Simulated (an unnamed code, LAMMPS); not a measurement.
# Glassy 69CaO-31Al2O3 (mol %) (141 atoms): cost and accuracy of settings, part 3 of 4

One fixed geometry of glassy 69CaO-31Al2O3 (mol %) (141 atoms) is solved on a ladder of settings. A setting counts as converged where the r.m.s. difference of forces stays under 1 % of the r.m.s. force.

unnamed code; Kohn-Sham DFT, PBE, PAW (set soft_2), plane waves.

The cell: 33 Ca, 30 Al and 78 O. The quench rate of 30 K/ps far exceeds what a furnace or splat quench reaches. The starting topology of bonds comes from the classical model. Only the Γ point is sampled in the main run, in a cell whose shortest periodic width is 12 Å.

So far. Step 7 (RPW86 exchange with PBE correlation+rVV10): Forces differ from the reference by 37 meV/Å r.m.s., 5.6 % of their size; the pressure by -0.13 GPa and the gap by -0.16 eV. Step 8 (Functional BLYP): Forces differ from the reference by 38 meV/Å r.m.s., 5.8 % of their size; the pressure by +2.6 GPa and the gap by +0.16 eV.

## Step 9: Functional HSE06

HSE06 mixes in a quarter of exact exchange at short range, which counters self-interaction, at a higher cost.

This step: Kohn-Sham DFT, HSE06, PAW (set soft_2), plane waves (unnamed code).

File input.yaml:

```yaml
crystal:
  lattice:
    - [11.96607, 0.0, 0.0]
    - [0.0, 11.96607, 0.0]
    - [0.0, 0.0, 11.96607]
  atoms:
    [... the 141 atom lines of step 3 ...]
kpoints:
  mp_grid: { grid: [1, 1, 1] }
hamiltonian:
  xc: hse06
scf:
  occupations: { method: fixed }
output:
  forces: true
  stress: true
  populations: true
  dos:
    method: { smearing: { sigma: 0.1 } }
    de: 0.1
    projected: { site_lists: { Al: [Al], Ca: [Ca], O: [O] } }
  eigenvalues: true
```

Run with:

```bash
$ dft run input.yaml --threads 8 --pin off --max-ram 15872MiB --backend cpu --events-out ev --progress --plain --runs-dir out
```

Numbers of over 12 decimals in the logs are rounded to 6 here.

Output:

```text
Warning: output.stress: scf.convergence.dr2_threshold = 1e-7 eV (the SCF's general default) is looser than the 1.6e-9 eV advised for a printed stress (1e-10 eV for each atom of the cell: 141, of which 16 are counted). What an SCF threshold leaves in a stress goes as its square root, and in the free energy as the threshold itself, and one threshold admits the most on a small cell: [...]
Warning: output.stress: scf.exx.energy_threshold = 1e-6 eV is looser than the 1.6e-7 eV advised for a stress under a hybrid functional (1e-8 eV for each atom of the cell: 141, of which 16 are counted). Every SCF of the exchange loop can meet its threshold on dr2 while the loop round them stops early: [...]
[...]
davidson cushion auto → on  (no smearing: the cushion is to keep the highest requested band from converging to the state above it; pin scf.eigensolver.cushion to override)
Crystal: 141 atoms, lattice volume = 1713.384 Å³
Basis set: ecut = 420 eV, 33371 PW (Γ), exchange–correlation on 160×160×160 points (8 copies of the dense FFT grid, shifted against one another)
Bands: 585, of which v1, the nominal top of the filled ones, is band 444 counted from 1 (443 counted from 0)
Symmetry: 1 space group operations
[...]
k-points: 1
[...]
SCF iter   1: F=—  HF=-120547.990541 eV  |F-HF|=—  |Δ(HF+E_count)|=         —  Δρ=2.24e-3  dr2=1.29e-1  ethr=1.77e-3  ⟨swp⟩=12.0  Hψ=3663  notcnv=0
[...]
SCF iter   4: F=—  HF=-120548.017845 eV  |F-HF|=—  |Δ(HF+E_count)|=   4.73e-3  Δρ=3.54e-4  dr2=1.59e-3  ethr=4.43e-7  ⟨swp⟩=4.0  Hψ=1673  notcnv=0
SCF iter   5: F=-120548.018403 eV  HF=-120548.018315 eV  |F-HF|=8.85e-5  |Δ(HF+E_count)|=   4.70e-4  Δρ=1.11e-4  dr2=1.16e-4  ethr=1.79e-7  ⟨swp⟩=3.0  Hψ=1545  notcnv=0
SCF 1 stopped early in 5 iterations: F = -120548.018403 eV  dr2 = 1.16e-4
[...]
Exchange kernel: α = 0.2500, screened, ω = 0.2079 Å⁻¹, Wigner–Seitz truncation, v(0) = 978.3747 eV·Å³, q-mesh 1×1×1, nearest image of the exchange supercell L = 11.97 Å, pair-density grid 60×60×60, without the augmentation charges, whose exchange is taken in its separable form (sized by the pseudopotential files, [...]
Frozen-core exchange: fock
SCF iter   1: F=—  HF=-120577.304553 eV  |F-HF|=—  |Δ(HF+E_count)|=         —  Δρ=8.04e-3  dr2=1.62e0  ethr=1.31e-7  ⟨swp⟩=12.0  Hψ=4222  notcnv=0
[...]
SCF iter   7: F=—  HF=-120577.075118 eV  |F-HF|=—  |Δ(HF+E_count)|=   2.49e-3  Δρ=1.18e-4  dr2=3.13e-4  ethr=7.73e-8  ⟨swp⟩=5.0  Hψ=2117  notcnv=0
SCF iter   8: F=-120577.075054 eV  HF=-120577.075055 eV  |F-HF|=9.86e-7  |Δ(HF+E_count)|=   6.34e-5  Δρ=2.89e-5  dr2=4.13e-5  ethr=2.61e-8  ⟨swp⟩=4.0  Hψ=1548  notcnv=0
SCF 2 stopped early in 8 iterations: F = -120577.075054 eV  dr2 = 4.13e-5
  Residual-converged pass: ⟨swp⟩=4.0  Hψ=1662  notcnv=0  max |occ|·‖R‖ = 5.9e-6 eV (tolerance 6.7e-6 eV)  dr2=4.16e-5  dr2_onsite=1.04e-6  max |Δocc| = 0.0e0
[...]
hybrid outer 1: dexx = +4.011e-1 eV, tail = 3.48e-4 eV
[...]
Frozen-core exchange: fock
SCF iter   1: F=—  HF=-120577.070639 eV  |F-HF|=—  |Δ(HF+E_count)|=         —  Δρ=7.70e-5  dr2=7.86e-5  ethr=1.96e-7  ⟨swp⟩=8.0  Hψ=1755  notcnv=0
[...]
SCF iter   5: F=—  HF=-120577.070623 eV  |F-HF|=—  |Δ(HF+E_count)|=   1.85e-7  Δρ=2.21e-6  dr2=6.65e-8  ethr=1.10e-11 (applied; sched 4.29e-12)  ⟨swp⟩=12.0  Hψ=2353  notcnv=0
SCF iter   6: F=-120577.070623 eV  HF=-120577.070623 eV  |F-HF|=9.88e-9  |Δ(HF+E_count)|=   1.35e-8  Δρ=8.32e-7  dr2=1.09e-8  ethr=1.26e-11 (applied; sched 4.29e-12)  ⟨swp⟩=3.0  Hψ=1575  notcnv=0
SCF 3 converged in 6 iterations: F = -120577.070623 eV  dr2 = 1.09e-8
[...]
hybrid outer 2: dexx = +6.653e-6 eV, tail = 5.50e-8 eV, Δε = 1.83e-3 eV (about 2.57e-5 eV left of the loop's levels), ΔF = 7.11e-3 eV/Å (tail 3.69e-4)
hybrid SCF converged: 2 outer / 14 inner (+5 warm-up), last move |dexx| = 6.65e-6 eV, tail = 5.50e-8 eV
Stability not checked: this state was not tested for a lower state beside it, because the functional holds exact exchange (a hybrid, or Hartree-Fock), whose exchange loop this test does not read (fock_operator; see scf.lower_state_search)
Free energy (F): -120577.070624 eV
Frozen-core exchange: fock
[...]
Internal energy: -120577.070624 eV  (E = F + TS)
E sigma→0 (E₀):  -120577.070624 eV
Fermi energy:    5.796794 eV
[...]
Σ components = -120577.070624   (vs F -120577.070624, Δ=-1.46e-11)
--- Forces (eV/Å), atoms counted from 1 ---
  atom   1  Ca     0.14444212    -0.01818785    -0.31765677
  atom   2  Ca    -0.43929477     0.21831393    -0.57046201
  atom   3  Ca     0.48447142    -0.17093045     0.16133497
  atom   4  Ca     0.04392700     0.66263402     0.27441685
[...]
atom 141  O     -0.77992406    -0.01555191     0.25968534
  max |Σ_I F_I| component: 5.97e-4 eV/Å
--- Stress (GPa, compression-positive) ---
        0.653313       1.033611       0.924214
        1.033611       1.379989      -0.351283
        0.924213      -0.351280       1.477467
  P = ⅓ Tr σ = 1.1703 GPa (11.703 kbar)
--- Band table (eV) ---
[...]
--- Löwdin populations: 141 sites ---
  site symbol       q [e]
     0     Ca      8.2397
     1     Ca      8.2857
     2     Ca      8.2351
[...]
140      O      7.0527
  spilling = 0.013134 (of n_electrons = 888.000000)
```

The job ended after 2.5 min (8 threads of AMD EPYC 9R45, shared host; peak memory 7.6 GiB).

The program notes that the exchange threshold is loose for the stress and the SCF threshold is loose for the stress.

Forces differ from the reference by 112 meV/Å r.m.s., 17 % of their size; the pressure by -4.0 GPa and the gap by +1.6 eV. It took 2.5 min and 19 cycles; the reference's time can't be set against it, since the two runs asked for unlike analyses.

The run gave:

```
free energy                                      : -120577.0706 eV
free energy per atom                             : -855.1565 eV/atom
SCF cycles                                       : 19
pressure                                         : 1.17 GPa
r.m.s. force component                           : 0.5905 eV/Å
longest force                                    : 2.244 eV/Å
Fermi energy                                     : 5.797 eV
gap (highest filled to lowest empty level) : 5.319 eV
spilling of the projection                       : 0.01313
```

Length of the force by element and coordination:

| element | coordination | atoms | mean length of the force (eV/Å) | spread | least | most |
| --- | --- | --- | --- | --- | --- | --- |
| Al | all | 30 | 0.707 | 0.268 | 0.217 | 1.43 |
| Al | 4 | 21 | 0.684 | 0.273 | 0.217 | 1.43 |
| Al | 5 | 6 | 0.877 | 0.224 | 0.52 | 1.25 |
| Al | 6 | 3 | 0.528 | 0.0304 | 0.485 | 0.549 |
| Ca | all | 33 | 0.713 | 0.209 | 0.228 | 1.12 |
| Ca | 5 | 5 | 0.673 | 0.197 | 0.349 | 0.844 |
| Ca | 6 | 12 | 0.684 | 0.281 | 0.228 | 1.12 |
| Ca | 7 | 12 | 0.769 | 0.134 | 0.582 | 1.04 |
| Ca | 8 | 4 | 0.684 | 0.0759 | 0.563 | 0.768 |
| O | all | 78 | 1.10 | 0.481 | 0.114 | 2.24 |
| O | 3 | 9 | 1.22 | 0.448 | 0.397 | 1.77 |
| O | 4 | 36 | 1.21 | 0.416 | 0.558 | 2.24 |
| O | 5 | 24 | 1.06 | 0.507 | 0.114 | 2.17 |
| O | 6 | 9 | 0.610 | 0.349 | 0.172 | 1.33 |

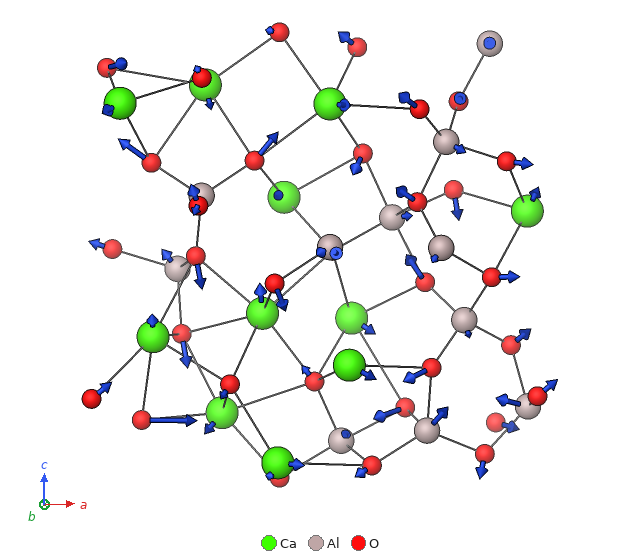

Forces as arrows; the longest in the cell is 2.24 eV/Å. Drawn is a slice 4 Å thick, seen along the normal of the ac plane. Bonds to atoms that aren't drawn are left out.

Löwdin charges by element and coordination (they lack the spilled electrons, 0.083 e an atom on average):

| element | coordination | atoms | mean charge (e) | spread | least | most |
| --- | --- | --- | --- | --- | --- | --- |
| Al | all | 30 | 1.22 | 0.0631 | 1.06 | 1.36 |
| Al | 4 | 21 | 1.22 | 0.0471 | 1.11 | 1.32 |
| Al | 5 | 6 | 1.25 | 0.0789 | 1.14 | 1.36 |
| Al | 6 | 3 | 1.16 | 0.0758 | 1.06 | 1.25 |
| Ca | all | 33 | 1.76 | 0.0272 | 1.70 | 1.82 |
| Ca | 5 | 5 | 1.77 | 0.0135 | 1.75 | 1.79 |
| Ca | 6 | 12 | 1.75 | 0.033 | 1.71 | 1.82 |
| Ca | 7 | 12 | 1.76 | 0.0227 | 1.70 | 1.79 |
| Ca | 8 | 4 | 1.78 | 0.0124 | 1.76 | 1.79 |
| O | all | 78 | -1.06 | 0.120 | -1.37 | -0.880 |
| O | 3 | 9 | -0.946 | 0.0704 | -1.11 | -0.880 |
| O | 4 | 36 | -1.01 | 0.0716 | -1.16 | -0.895 |
| O | 5 | 24 | -1.12 | 0.102 | -1.36 | -0.932 |
| O | 6 | 9 | -1.25 | 0.0798 | -1.37 | -1.16 |

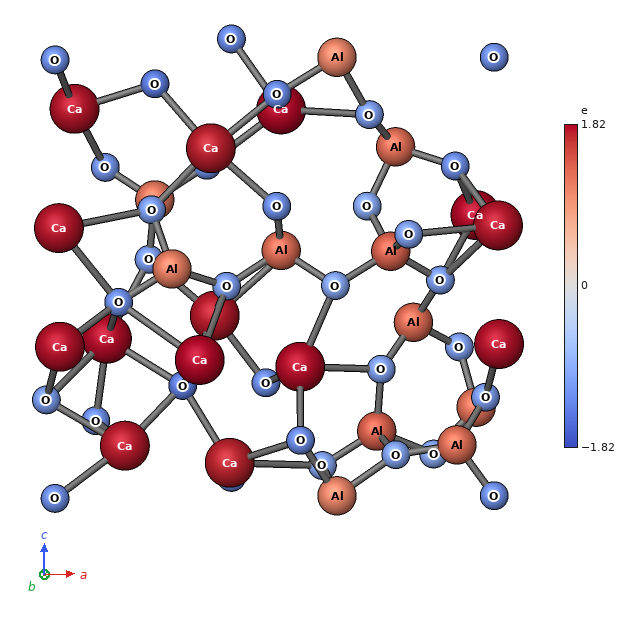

Atoms coloured by Löwdin charge. Drawn is a slice 4 Å thick, seen along the normal of the ac plane. Bonds to atoms that aren't drawn are left out.

Density of states as counts of states in windows of 1 eV (from the Fermi level), total and the larger projections:

| from (eV) | to (eV) | total | O p | Al p |
| --- | --- | --- | --- | --- |
| -10 | -7 | 0.0 | 0.0 | 0.0 |
| -7 | -6 | 14.2 | 10.9 | 0.8 |
| -6 | -5 | 29.6 | 22.9 | 2.2 |
| -5 | -4 | 46.8 | 37.3 | 5.2 |
| -4 | -3 | 70.0 | 58.9 | 6.1 |
| -3 | -2 | 93.8 | 84.1 | 3.3 |
| -2 | -1 | 115.7 | 107.9 | 1.5 |
| -1 | 0 | 96.0 | 91.5 | 0.7 |
| 0 | 1 | 2.0 | 1.9 | 0.0 |
| 1 | 5 | 0.0 | 0.0 | 0.0 |

With fixed occupations the program's Fermi level is the highest filled level; weight inside the gap is the broadening of levels at its edges.

Between -26 and -10 eV lie 354 more states.

The stored curve holds about 822 of the 888 electrons; the rest, give or take the few that broadening carries across the Fermi level, lie in deeper levels below its range.

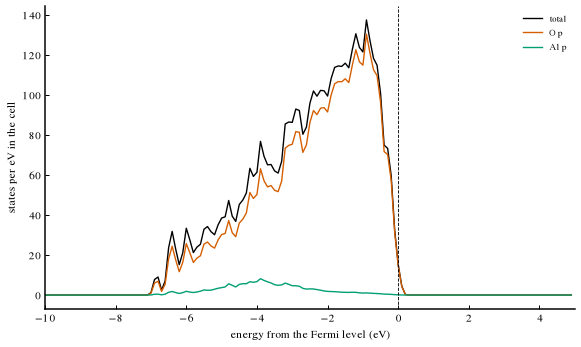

Total and projected density of states, with the broadening of the input.

The levels nearest the highest filled one (over half full), pooled over k-points and spins:

| level less the highest filled one (eV) | occupation |
| --- | --- |
| -0.253 | 2 |
| -0.228 | 2 |
| -0.184 | 2 |
| -0.166 | 2 |
| -0.118 | 2 |
| 0 | 2 |
| 5.32 | 0 |
| 6.10 | 0 |
| 6.23 | 0 |
| 6.36 | 0 |
| 6.41 | 0 |
| 6.48 | 0 |

## Step 10: Cutoff 600 eV

A higher cutoff tests whether the basis of the reference is converged. It goes from 420 to 600 eV.

This step: Kohn-Sham DFT, PBE, PAW (set soft_2), plane waves (unnamed code).

input.yaml, the sections that differ from step 9:

```yaml
hamiltonian:
  xc: pbe
output:
  forces: true
  stress: true
  populations: true
  dos:
    method: { smearing: { sigma: 0.08 } }
    de: 0.1
    projected: { site_lists: { Al: [Al], Ca: [Ca], O: [O] } }
  eigenvalues: true
basis:
  ecutwfc: "600 eV"
# crystal, kpoints, scf: as in step 9
```

Output:

```text
[...]
Crystal: 141 atoms, lattice volume = 1713.384 Å³
Basis set: ecut = 600 eV, 57363 PW (Γ), exchange–correlation on 192×192×192 points (8 copies of the dense FFT grid, shifted against one another)
Bands: 585, of which v1, the nominal top of the filled ones, is band 444 counted from 1 (443 counted from 0)
Symmetry: 1 space group operations
[...]
k-points: 1
[...]
SCF iter   1: F=—  HF=-120548.583442 eV  |F-HF|=—  |Δ(HF+E_count)|=         —  Δρ=2.32e-3  dr2=1.25e-1  ethr=1.77e-3  ⟨swp⟩=6.0  Hψ=1989  notcnv=0  defer=139
[...]
SCF iter   9: F=—  HF=-120548.590414 eV  |F-HF|=—  |Δ(HF+E_count)|=   3.72e-7  Δρ=2.86e-6  dr2=1.21e-7  ethr=1.13e-11  ⟨swp⟩=19.0  Hψ=3911  notcnv=0
SCF iter  10: F=-120548.590414 eV  HF=-120548.590414 eV  |F-HF|=4.25e-9  |Δ(HF+E_count)|=   6.43e-9  Δρ=8.21e-7  dr2=1.12e-8  ethr=1.13e-11  ⟨swp⟩=3.0  Hψ=1345  notcnv=0
SCF 1 converged in 10 iterations: F = -120548.590414 eV  dr2 = 1.12e-8
[...]
SCF converged after 10 iterations
Free energy (F): -120548.590414 eV
[...]
Internal energy: -120548.590414 eV  (E = F + TS)
E sigma→0 (E₀):  -120548.590414 eV
Fermi energy:    6.938866 eV
[...]
Σ components = -120548.590414   (vs F -120548.590414, Δ=0.00e0)
--- Forces (eV/Å), atoms counted from 1 ---
  atom   1  Ca     0.16741291    -0.05285578    -0.29811242
  atom   2  Ca    -0.42672090     0.24799643    -0.51779894
  atom   3  Ca     0.43548837    -0.16244998     0.15412844
  atom   4  Ca     0.06130044     0.55387417     0.18509743
[...]
atom 141  O     -1.02129469    -0.00936557     0.19304081
  max |Σ_I F_I| component: 6.04e-5 eV/Å
--- Stress (GPa, compression-positive) ---
        4.647362       0.993440       0.934135
        0.993438       5.329526      -0.284485
        0.934134      -0.284481       5.558878
  P = ⅓ Tr σ = 5.1786 GPa (51.786 kbar)
--- Band table (eV) ---
[...]
--- Löwdin populations: 141 sites ---
  site symbol       q [e]
     0     Ca      8.2518
     1     Ca      8.2995
     2     Ca      8.2497
[...]
140      O      7.0099
  spilling = 0.014307 (of n_electrons = 888.000000)
```

The job ended after 12 s (8 threads; peak memory 4.3 GiB; 88 s of CPU time).

Forces differ from the reference by 0.57 meV/Å r.m.s., 0.086 % of their size, well within a tolerance of 1 %; the energy by -3.4 meV/atom.

## Step 11: Norm-conserving potentials (1240 eV)

Another set of potentials is tried, to see how much of the result hangs on them. Both sets freeze the same number of core electrons. Besides, the cutoff goes from 420 to 1240 eV.

This step: Kohn-Sham DFT, PBE, norm-conserving pseudopotentials, plane waves (unnamed code).

input.yaml, the sections that differ from step 10:

```yaml
hamiltonian:
  xc: pbe
  pseudopotentials: { kind: nc }
output:
  forces: true
  stress: true
  populations: true
  dos:
    method: { smearing: { sigma: 0.15 } }
    de: 0.1
    projected: { site_lists: { Al: [Al], Ca: [Ca], O: [O] } }
  eigenvalues: true
# crystal, kpoints, scf: as in step 10
# basis: removed
```

Output:

```text
[...]
Crystal: 141 atoms, lattice volume = 1713.384 Å³
Basis set: ecut = 1240 eV, 169797 PW (Γ), exchange–correlation on 288×288×288 points (8 copies of the dense FFT grid, shifted against one another)
Bands: 585, of which v1, the nominal top of the filled ones, is band 444 counted from 1 (443 counted from 0)
Symmetry: 1 space group operations
[...]
k-points: 1
[...]
SCF iter   1: F=—  HF=-76257.756397 eV  |F-HF|=—  |Δ(HF+E_count)|=         —  Δρ=7.49e-2  dr2=1.68e2  ethr=3.10e-3  ⟨swp⟩=12.0  Hψ=3076  notcnv=0  defer=136
[...]
SCF iter  13: F=—  HF=-76198.939316 eV  |F-HF|=—  |Δ(HF+E_count)|=   1.87e-7  Δρ=2.60e-6  dr2=1.04e-7  ethr=1.13e-11  ⟨swp⟩=24.0  Hψ=5791  notcnv=0
SCF iter  14: F=-76198.939316 eV  HF=-76198.939316 eV  |F-HF|=4.93e-9  |Δ(HF+E_count)|=   2.41e-8  Δρ=7.72e-7  dr2=1.06e-8  ethr=1.13e-11  ⟨swp⟩=4.0  Hψ=1712  notcnv=0
SCF 1 converged in 14 iterations: F = -76198.939316 eV  dr2 = 1.06e-8
SCF converged after 14 iterations
Free energy (F): -76198.939316 eV
[...]
Internal energy: -76198.939316 eV  (E = F + TS)
E sigma→0 (E₀):  -76198.939316 eV
Fermi energy:    6.970774 eV
[...]
Σ components = -76198.939316   (vs F -76198.939316, Δ=0.00e0)
--- Forces (eV/Å), atoms counted from 1 ---
  atom   1  Ca     0.16944330    -0.05147172    -0.29812103
  atom   2  Ca    -0.43115935     0.24763150    -0.52296724
  atom   3  Ca     0.43706376    -0.16229627     0.15858701
  atom   4  Ca     0.06153690     0.55366493     0.18559696
[...]
atom 141  O     -1.01494502    -0.00519058     0.20060272
  max |Σ_I F_I| component: 7.01e-5 eV/Å
--- Stress (GPa, compression-positive) ---
        4.482494       0.986881       0.932108
        0.986881       5.183304      -0.291809
        0.932108      -0.291809       5.407022
  P = ⅓ Tr σ = 5.0243 GPa (50.243 kbar)
--- Band table (eV) ---
[...]
--- Löwdin populations: 141 sites ---
  site symbol       q [e]
     0     Ca      8.2529
     1     Ca      8.3049
     2     Ca      8.2504
[...]
140      O      7.0003
  spilling = 0.014156 (of n_electrons = 888.000000)
```

Wall time 39 s (8 threads); peak memory 11 GiB; 4.9 min of CPU time.

Forces differ from the reference by 9.5 meV/Å r.m.s., 1.4 % of their size; the pressure by -0.15 GPa. It took 39 s and 14 cycles; the reference's time can't be set against it, since the two runs asked for unlike analyses.

## Step 12: All settings compared

Differences are against the plane-wave reference (Kohn-Sham DFT, PBE, PAW (set soft_2), plane waves), whose r.m.s. force component is 0.662 eV/Å. Energies are set beside the reference only for runs with its functional, potentials and electron count. The program adds a Pulay correction for the finite basis to its stress, so pressure follows the cutoff otherwise than in a code without one. Times are for 8 threads of AMD EPYC 9R45, shared host. The reference's time includes ELF and grids, which some other runs skip.

| run | Δ force, r.m.s. (meV/Å) | share of r.m.s. force (%) | Δ energy (meV/atom) | Δ pressure (GPa) | Δ gap (eV) | cycles | time | host memory (GiB) |
| --- | --- | --- | --- | --- | --- | --- | --- | --- |
| reference | - | - | - | - | - | 10 | 9.7 s | 2.8 |
| k-mesh 2×2×2 | 1.86 | 0.281 | -0.739 | 0.0141 | 0.0019 | 10 | 87 s | 12 |
| accuracy high | 0.009 | 0.0013 | 0 | 0 | 0 | 12 | 9.2 s | 2.9 |
| cutoff 200 eV | 465 | 70.2 | 3942 | 5.72 | -0.497 | 11 | 3.9 s | 1.3 |
| rPW86 exchange with PBE correlation+rVV10 | 36.8 | 5.56 | - | -0.126 | -0.159 | 10 | 12 s | 3.3 |
| functional BLYP | 38.4 | 5.79 | - | 2.55 | 0.158 | 10 | 8.2 s | 2.8 |
| functional HSE06 | 112 | 16.9 | - | -4.00 | 1.57 | 19 | 2.5 min | 7.6 |
| cutoff 600 eV | 0.571 | 0.0863 | -3.38 | 0.0056 | 4.0e-4 | 10 | 12 s | 4.3 |
| norm-conserving potentials (1240 eV) | 9.46 | 1.43 | - | -0.149 | 0.0029 | 14 | 39 s | 11 |

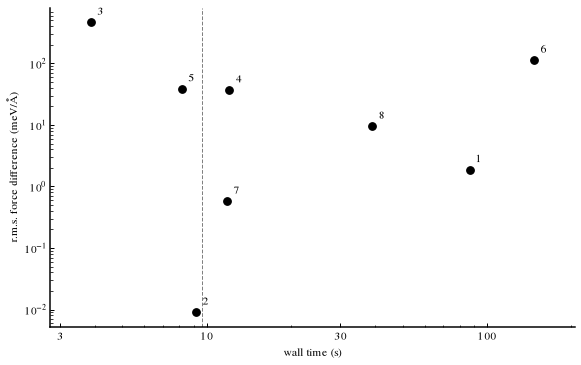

Force difference from the reference against wall time; the dashed line marks the reference's time. Points: 1 k-mesh 2×2×2; 2 accuracy high; 3 cutoff 200 eV; 4 rPW86 exchange with PBE correlation+rVV10; 5 functional BLYP; 6 functional HSE06; 7 cutoff 600 eV; 8 norm-conserving potentials (1240 eV).

(Continued in part 4 of 4.)

[Logs are printed without paths, hosts, clocks, repeated set-up lines and the standing remarks that a program may print on its own settings, such as how far it seeks lower states.]

[Hosts, paths, dates, database ids (printed as entryN), source tags and the programs' standing remarks are cut or masked in the printed files.]
